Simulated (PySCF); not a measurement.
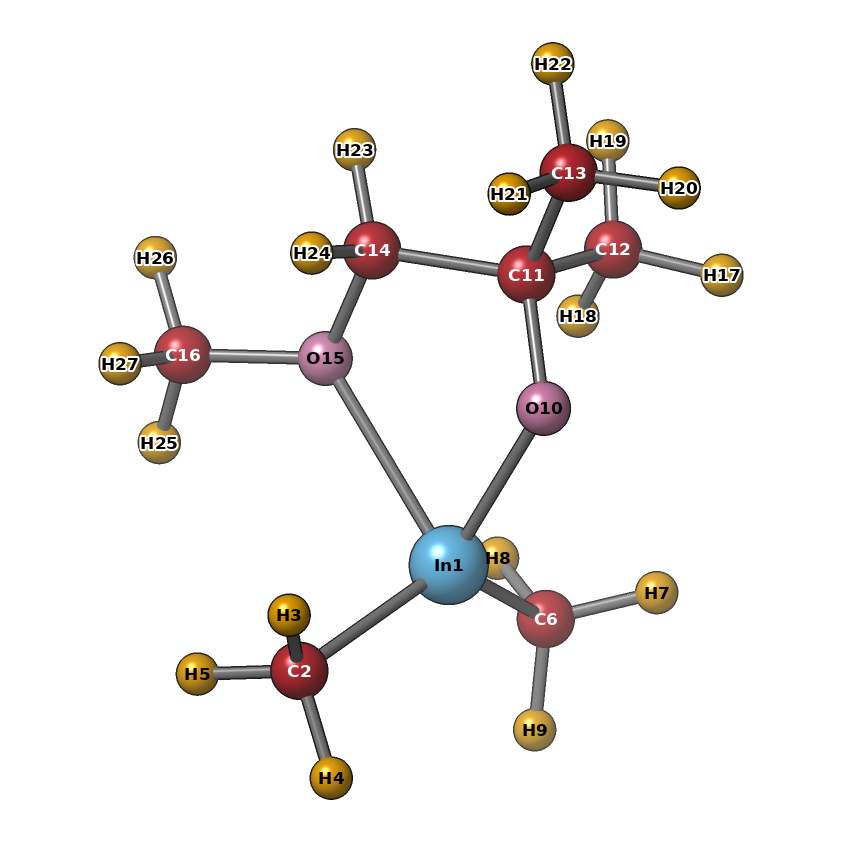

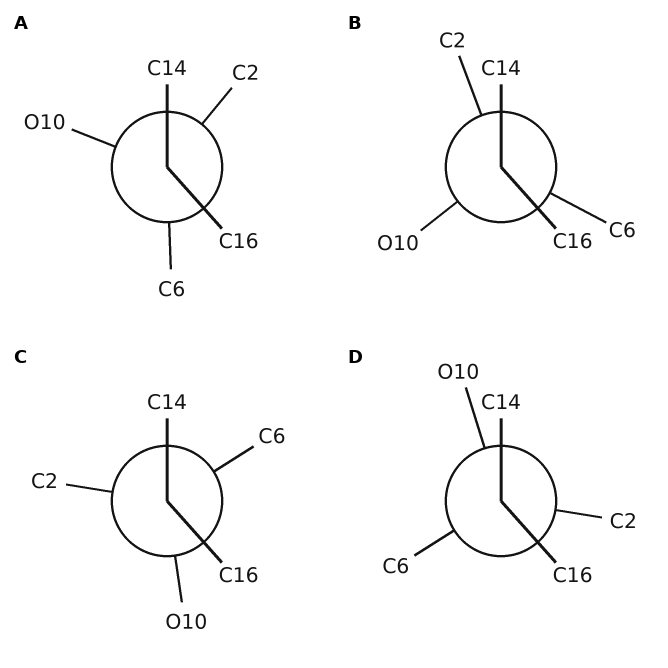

Depth is shown by fading: the farther an atom, the more it takes the colour of the background. Bonds that would overlap in a projection are set slightly apart. The geometry was computed by an optimisation with PBE0-D3(BJ)/def2-SVP. No frequency run is at hand to confirm it as a minimum.

> Which Newman projection shows the view along O15–In1, with O15 in front?

D. The torsion angle C14–O15–In1–O10 is −8°, synperiplanar (eclipsed).

The PBE0-D3(BJ)/def2-SVP geometry optimisation behind this took 3.7 min of wall time on 2 threads of Intel Xeon Platinum 8488C. Shared host.
